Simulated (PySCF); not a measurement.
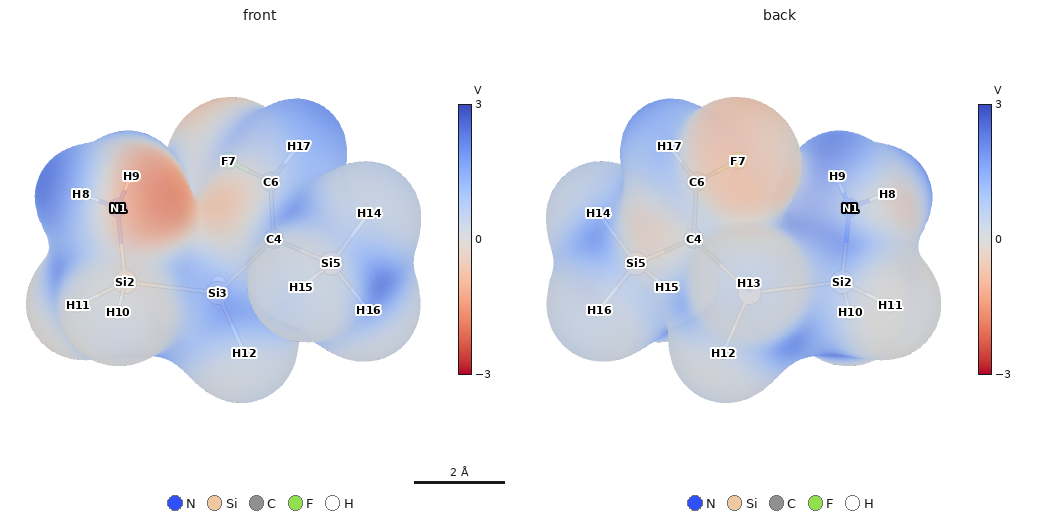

The picture shows: C₂H₁₀FNSi₃. The electrostatic potential painted on the density surface at 0.004 e/bohr³, seen from the front and from behind; the colour scale runs from red (negative) to blue (positive).

Geometry: GFN2-xTB.

All numbers below come from PySCF, wB97X-D/def2-SVPD, SCF density, gas phase.

```yaml
atoms:
  - { symbol: N, position_ang: [-2.3434, 0.3316, 1.1735] }
  - { symbol: Si, position_ang: [-2.1030, -0.8702, -0.0380] }
  - { symbol: Si, position_ang: [-0.1047, -0.3863, -1.0818] }
  - { symbol: C, position_ang: [1.1266, 0.3899, 0.1393] }
  - { symbol: Si, position_ang: [2.5455, -0.5981, 0.8804] }
  - { symbol: C, position_ang: [0.9501, 1.6422, 0.5173] }
  - { symbol: F, position_ang: [-0.0746, 2.4004, 0.0439] }
  - { symbol: H, position_ang: [-3.1555, 0.2776, 1.7674] }
  - { symbol: H, position_ang: [-2.1493, 1.2952, 0.9539] }
  - { symbol: H, position_ang: [-2.1282, -2.1255, 0.7241] }
  - { symbol: H, position_ang: [-3.2029, -0.9706, -1.0207] }
  - { symbol: H, position_ang: [0.5785, -1.5754, -1.6156] }
  - { symbol: H, position_ang: [-0.2149, 0.5498, -2.2120] }
  - { symbol: H, position_ang: [3.3461, 0.2585, 1.7596] }
  - { symbol: H, position_ang: [1.9869, -1.7162, 1.6442] }
  - { symbol: H, position_ang: [3.3847, -1.1085, -0.2052] }
  - { symbol: H, position_ang: [1.5511, 2.2178, 1.2091] }
```

Which sites attract a positive test charge, and which a negative one?

A positive charge is drawn to the negative regions and a negative charge to the positive ones. The most negative region (about −1.6 V) lies over N1, the most positive (about +2.1 V) over Si5 and H8. N1 is a likely acceptor of a hydrogen bond.

How polar is the molecule by this calculation?

Its dipole moment is 0.95 D.

Time and hardware: the TDDFT wB97X-D/def2-SVPD run behind this (17 atoms in its input) took 1.9 min (wall time) on one thread of Arm Neoverse N1, with a peak memory of 1.1 GiB. The host was shared, so the time is rough.
